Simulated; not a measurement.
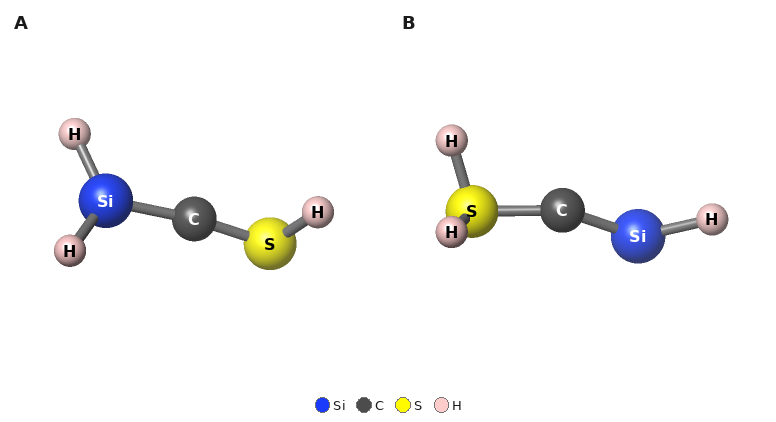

2 stationary structures of one formula. Charge +1, singlet. Geometries: PBE-D4/def2-SVP. Electronic energies: PBE-D4/def2-SVP, without zero-point energy. No frequency run is at hand to confirm each as a minimum.

### Which structure is the most stable?

A is lowest; B lies 31.6 kcal/mol above it (Cs).

Of two timed runs behind this (inputs of 6 atoms), the shorter took 9 s of wall time and the longer 16 s, on 2 threads of Intel Xeon Platinum 8259CL. The hosts were shared, and the program was a development build.
